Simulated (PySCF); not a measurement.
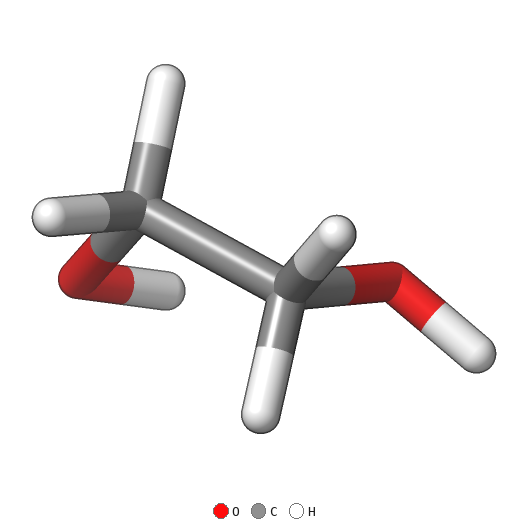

Rendered structure (stick style). Every bond is drawn as one stick, whatever its order.

The computed structure is the end point of a PBE0-D3(BJ)/def2-SVP optimisation. No frequency run is at hand to confirm it as a minimum.

Which formula does it have?

C2H6O2, 10 atoms: 2 carbon, 6 hydrogen and 2 oxygen.

Describe its rings.

It has no ring.

Name some functional groups or characteristic bonds that it holds.

Among them: alcohol.

How many bonds of each kind are drawn?

4 C–H, 2 C–O, 2 O–H, 1 C–C.

The parts below concern this one geometry. Atoms keep their numbers from picture to picture.

**Shape**

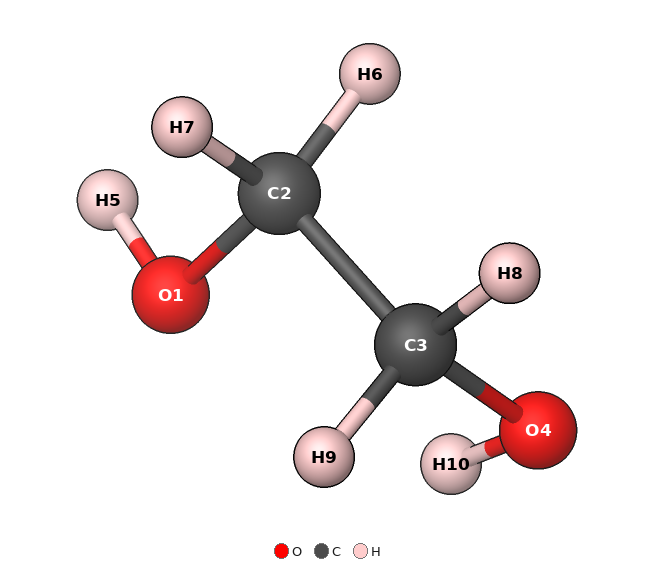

Numbered structure. No frequency run is at hand to confirm it as a minimum.

Give these bond angles: C2–O1–H5, O1–C2–C3, O1–C2–H6, O1–C2–H7, C3–C2–H6, C3–C2–H7, C2–C3–O4, C2–C3–H8, C2–C3–H9, O4–C3–H8, O4–C3–H9, C3–O4–H10.

```
    angle  degrees
 C2–O1–H5    109.2
 O1–C2–C3    106.2
 O1–C2–H6    111.2
 O1–C2–H7    112.1
 C3–C2–H6    108.8
 C3–C2–H7    110.3
 C2–C3–O4    110.8
 C2–C3–H8    109.9
 C2–C3–H9    108.5
 O4–C3–H8    108.4
 O4–C3–H9    111.9
C3–O4–H10    105.1
```

**Dipole moment**

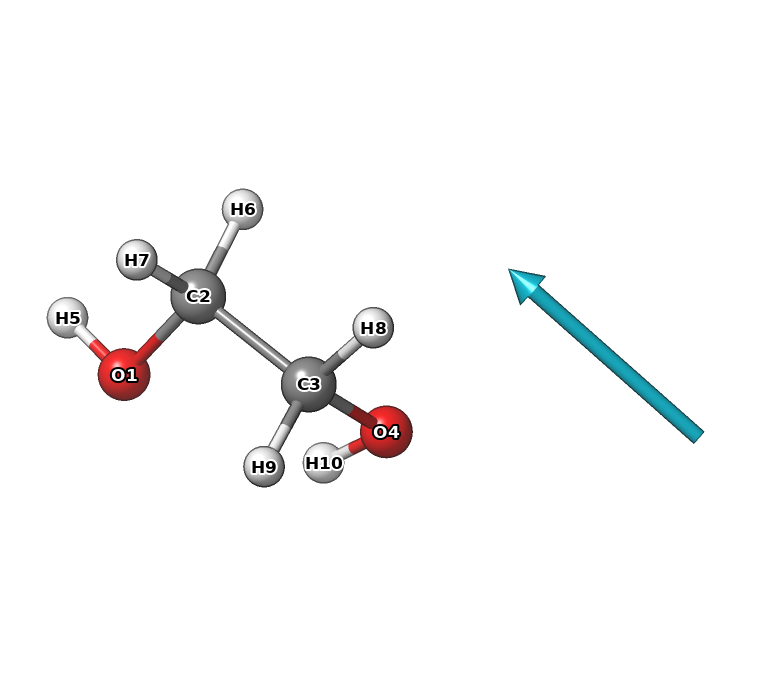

The arrow beside the molecule shows the direction of the dipole moment, from the negative to the positive end (its length means nothing). No frequency run is at hand to confirm it as a minimum. Properties computed with BHandHLYP/pcSseg-2, gas phase (PySCF 2.14.0).

How large is the dipole moment?

2.70 D; it points from the side of O4 to the side of H5, H7 (the outermost atoms at the two ends).

**Charges**

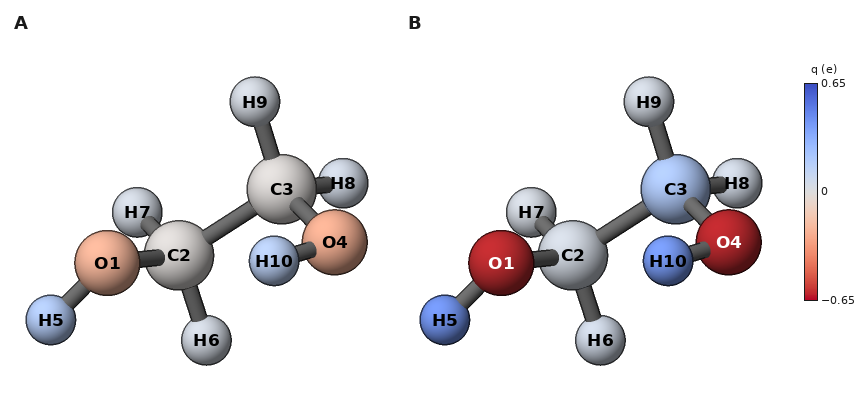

Atomic charges of one calculation by 2 schemes, on one colour scale. No frequency run is at hand to confirm it as a minimum. Method: PBE0/6-311+G(2d,p) (PySCF 2.14.0).

The schemes are ESP-fitted, Hirshfeld. Which panel shows which?

A Hirshfeld, B ESP-fitted.

List the charges (e), one line for each set of equivalent atoms.

```json
{"atom": "O1", "Hirshfeld": "−0.22", "ESP-fitted": "−0.60"}
{"atom": "C2", "Hirshfeld": "−0.01", "ESP-fitted": "0.04"}
{"atom": "C3", "Hirshfeld": "−0.01", "ESP-fitted": "0.18"}
{"atom": "O4", "Hirshfeld": "−0.24", "ESP-fitted": "−0.60"}
{"atom": "H5", "Hirshfeld": "0.17", "ESP-fitted": "0.41"}
{"atom": "H6", "Hirshfeld": "0.04", "ESP-fitted": "0.05"}
{"atom": "H7", "Hirshfeld": "0.04", "ESP-fitted": "0.03"}
{"atom": "H8", "Hirshfeld": "0.05", "ESP-fitted": "0.05"}
{"atom": "H9", "Hirshfeld": "0.04", "ESP-fitted": "0.04"}
{"atom": "H10", "Hirshfeld": "0.14", "ESP-fitted": "0.39"}
```

**NMR shielding**

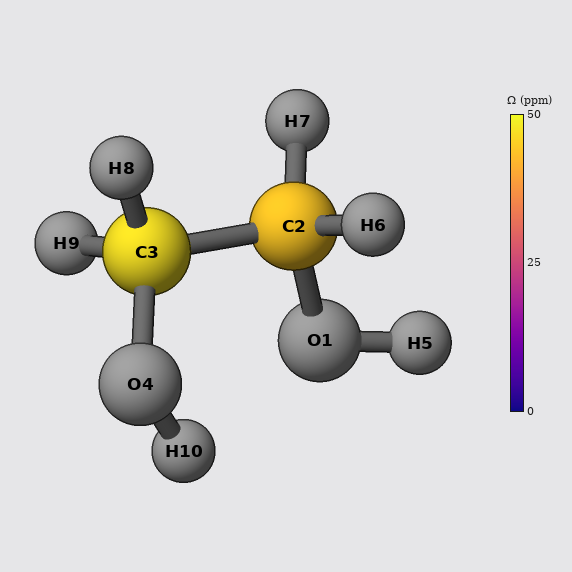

The C atoms are coloured by the span of their shielding tensor. No frequency run is at hand to confirm it as a minimum. Method: GIAO PBE0/6-31G* NMR shielding, non-relativistic, gas phase (PySCF 2.14.0). Principal shieldings σ11 ≤ σ22 ≤ σ33, span Ω = σ33 − σ11, skew κ = 3(σiso − σ22)/Ω.

Give the shielding tensors of the C atoms.

```csv
atom,σ11,σ22,σ33,σiso,Ω,κ
C2,113.7,123.9,157.9,131.8,44.2,0.54
C3,116.7,123.1,164.1,134.6,47.4,0.73
```

Shieldings and span in ppm.

**Levels of theory compared**

No frequency run is at hand to confirm it as a minimum. Program: PySCF 2.14.0.

Tabulate HOMO–LUMO gap (eV) at these levels: B97-2/pcSseg-2; BHandHLYP/pcSseg-2; CAM-B3LYP/pcSseg-2; LC-wPBE/pcSseg-2; PBE0/6-311+G(2d,p); PBE0/6-31G; PBE0/6-31G*; PBE0/STO-3G; PBE0/def2-SVP; PBE0/def2-TZVP; WP04/pcSseg-2; ωB97X-D/pcSseg-2.

```
             level  HOMO–LUMO gap (eV)
    B97-2/pcSseg-2                7.81
BHandHLYP/pcSseg-2               10.20
CAM-B3LYP/pcSseg-2               10.23
  LC-wPBE/pcSseg-2               12.75
PBE0/6-311+G(2d,p)                7.82
        PBE0/6-31G                9.17
       PBE0/6-31G*                9.43
       PBE0/STO-3G               12.52
     PBE0/def2-SVP                8.92
    PBE0/def2-TZVP                8.49
     WP04/pcSseg-2                7.78
  ωB97X-D/pcSseg-2               11.76
```

Cost: 12 timed runs behind this (inputs of 10 atoms) took 1.4 to 26 s of wall time each (median 13 s), on one thread (processor not recorded). For example: PBE0/STO-3G NMR shielding, 1.4 s; PBE0/6-31G* NMR shielding, 3.4 s; PBE0/6-311+G(2d,p) NMR shielding, 8.4 s; BHandHLYP/pcSseg-2 NMR shielding, 16 s; wB97X-D/pcSseg-2 NMR shielding, 20 s; LC-wPBE/pcSseg-2 NMR shielding, 26 s. The times give a sense of scale, and aren't a controlled comparison.
